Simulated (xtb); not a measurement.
**TiSiH3OF3 (SMILES [F][Ti]([F])([F])[O][SiH3]) at GFN1-xTB**

Aim: the vertical ionisation energy of TiSiH3OF3 at GFN1-xTB, from 2 runs. 

The calculation is run with xtb 6.7.1.

5 further runs of the same task are left out: 5 set aside as unsound or not needed.

### 1 The system as given

TiSiH3OF3: 9 atoms, total charge 0, spin state singlet. SMILES: `[F][Ti]([F])([F])[O][SiH3]`. Geometry: a GFN2-xTB relaxation, a rough one for these elements and not checked as a minimum.

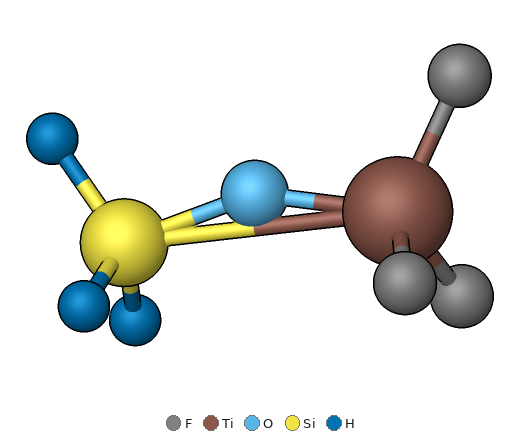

The structure, seen from a chosen angle (fluorine grey, titanium brown, oxygen blue, silicon yellow, hydrogen blue).

### 2 Energy and gradient at GFN1-xTB

Contents of coord:

```
$coord angs
     2.4186000    -1.5599900     0.0315900  F
     1.1281000    -0.7895400    -0.7804500  Ti
     1.6863700     0.4322300    -1.8360100  F
     0.1786500    -1.9047900    -1.6602900  F
     0.1464400    -0.0677300     0.3939000  O
    -1.1411400     0.8040100     0.8687300  Si
    -2.3410600     0.0744900     0.4162300  H
    -1.0187000     2.1294200     0.2319700  H
    -1.0572400     0.8819000     2.3343300  H
$end
```

Launch:

```bash
$ xtb coord --gfn 1 --grad | tee xtb.out
```

Log:

```text
* xtb version 6.7.1
[...]
          :  # basis functions                  42          :
[...]
          :  # electrons                        38          :
[...]
          :  Hamiltonian                  GFN1-xTB          :
[...]
          :  net charge                          0          :
          :  unpaired electrons                  0          :
[...]
   *** convergence criteria satisfied after 20 iterations ***
[...]
         ::                     SUMMARY                     ::
         :::::::::::::::::::::::::::::::::::::::::::::::::::::
         :: total energy             -25.136049148787 Eh    ::
         :: gradient norm              0.038216495362 Eh/a0 ::
         :: HOMO-LUMO gap              2.679844895366 eV    ::
         ::.................................................::
         :: SCC energy               -25.217810224897 Eh    ::
         :: -> electrostatic           0.141000641027 Eh    ::
         :: repulsion energy           0.084543944433 Eh    ::
         :: dispersion energy         -0.002782868322 Eh    ::
         :: halogen bond corr.         0.000000000000 Eh    ::
         :: add. restraining           0.000000000000 Eh    ::
         :: total charge               0.000000000000 e     ::
         :::::::::::::::::::::::::::::::::::::::::::::::::::::
[...]
        19        2.0000           -0.4741307             -12.9018 (HOMO)
        20                         -0.3756482             -10.2219 (LUMO)
[...]
     #   Z sym  total        # sym  WBO       # sym  WBO       # sym  WBO
 ---------------------------------------------------------------------------
     1   9 F    1.209 --     2 Ti   1.079
     2  22 Ti   4.503 --     1 F    1.079     3 F    1.079     4 F    1.078
                             5 O    1.070     6 Si   0.144
     3   9 F    1.205 --     2 Ti   1.079
     4   9 F    1.205 --     2 Ti   1.078
     5   8 O    2.500 --     6 Si   1.294     2 Ti   1.070
     6  14 Si   4.191 --     5 O    1.294     9 H    0.924     7 H    0.907
                             8 H    0.907     2 Ti   0.144
     7   1 H    0.989 --     6 Si   0.907
     8   1 H    0.989 --     6 Si   0.907
     9   1 H    0.990 --     6 Si   0.924
 ---------------------------------------------------------------------------
[...]
          | TOTAL ENERGY              -25.136049148787 Eh   |
          | GRADIENT NORM               0.038216495362 Eh/α |
          | HOMO-LUMO GAP               2.679844895366 eV   |
           -------------------------------------------------
[...]
```

Standard error:

```text
normal termination of xtb
```

Run time: 0.046 s. Hardware: 1 thread of Intel Xeon Platinum 8259CL at 2.50GHz (Skylake/Cascade Lake), shared host.

### 3 The doublet cation, same level

Contents of coord:

```
$coord
      4.570491605020     -2.947953857155      0.059696448277  f
      2.131800041190     -1.492014364437     -1.474836753964  ti
      3.186777444785      0.816796322847     -3.469556062074  f
      0.337599572164     -3.599531424926     -3.137493387455  f
      0.276731493690     -0.127991150421      0.744363120490  o
     -2.156442069855      1.519358701460      1.641661776246  si
     -4.423962241316      0.140765699023      0.786560704853  h
     -1.925064003156      4.024020604301      0.438359769129  h
     -1.997894047999      1.666549469307      4.411244384498  h
$end
```

Launch:

```bash
$ xtb coord --chrg 1 -u 1 --json --grad --gfn1 --parallel 1 > out.txt
```

Log:

```text
* xtb version 6.7.1
[...]
[WARNING] Please study the warnings concerning your input carefully
-1- prog_main_parseArguments: The use of '--gfn1' is discouraged, please use '--gfn 1' next time
########################################################################
[...]
          :  # basis functions                  42          :
[...]
          :  # electrons                        37          :
[...]
          :  Hamiltonian                  GFN1-xTB          :
[...]
          :  net charge                          1          :
          :  unpaired electrons                  1          :
[...]
   *** convergence criteria satisfied after 32 iterations ***
[...]
         ::                     SUMMARY                     ::
         :::::::::::::::::::::::::::::::::::::::::::::::::::::
         :: total energy             -24.553178841277 Eh    ::
         :: gradient norm              0.095436537332 Eh/a0 ::
         :: HOMO-LUMO gap              4.270871514888 eV    ::
         ::.................................................::
         :: SCC energy               -24.634939917385 Eh    ::
         :: -> electrostatic           0.228416016790 Eh    ::
         :: repulsion energy           0.084543944430 Eh    ::
         :: dispersion energy         -0.002782868322 Eh    ::
         :: halogen bond corr.         0.000000000000 Eh    ::
         :: add. restraining           0.000000000000 Eh    ::
         :: total charge               1.000000000000 e     ::
         :::::::::::::::::::::::::::::::::::::::::::::::::::::
[...]
        19        1.4646           -0.6938477             -18.8806 (HOMO)
        20                         -0.5368961             -14.6097 (LUMO)
[...]
     #   Z sym  total        # sym  WBO       # sym  WBO       # sym  WBO
 ---------------------------------------------------------------------------
     1   9 f    1.295 --     2 ti   1.149
     2  22 ti   4.400 --     1 f    1.149     3 f    1.134     4 f    1.133
                             5 o    0.842     6 si   0.115
     3   9 f    1.273 --     2 ti   1.134
     4   9 f    1.273 --     2 ti   1.133
     5   8 o    2.500 --     6 si   1.511     2 ti   0.842
     6  14 si   3.691 --     5 o    1.511     8 h    0.682     7 h    0.682
                             9 h    0.678     2 ti   0.115
     7   1 h    0.742 --     6 si   0.682
     8   1 h    0.742 --     6 si   0.682
     9   1 h    0.737 --     6 si   0.678
 ---------------------------------------------------------------------------
[...]
          | TOTAL ENERGY              -24.553178841277 Eh   |
          | GRADIENT NORM               0.095436537332 Eh/α |
          | HOMO-LUMO GAP               4.270871514888 eV   |
           -------------------------------------------------
[...]
```

Standard error:

```text
normal termination of xtb
```

It took 0.051 s on 1 thread of Intel Xeon Platinum 8259CL at 2.50GHz (Skylake/Cascade Lake), shared host.

### 4 Results

Level: GFN1-xTB.

```
                                          quantity         value
                   singlet TiSiH3OF3: total energy  -25.13605 Eh
                  singlet TiSiH3OF3: dipole moment        1.60 D
                    singlet TiSiH3OF3: HOMO energy     -12.90 eV
                    singlet TiSiH3OF3: LUMO energy     -10.22 eV
                  singlet TiSiH3OF3: HOMO–LUMO gap       2.68 eV
              singlet TiSiH3OF3: dispersion energy  -7.31 kJ/mol
       singlet TiSiH3OF3: largest force on an atom    1.183 eV/Å
                      doublet cation: total energy  -24.55318 Eh
       doublet cation: HOMO energy (partly filled)     -18.88 eV
                       doublet cation: LUMO energy     -14.61 eV
                 doublet cation: dispersion energy  -7.31 kJ/mol
          doublet cation: largest force on an atom    3.336 eV/Å
vertical ionisation energy (to the doublet cation)     15.861 eV
```

Removing an electron at fixed nuclei costs 15.86 eV (1530 kJ/mol). The largest force (singlet TiSiH3OF3) is 1.18 eV/Å: the shape isn't a stationary point for this species at this level. No empirical shift is applied, and without it xTB methods put this difference several eV too high. Mulliken charges (doublet cation) run from -0.41 on O5 to +1.14 on Ti2.
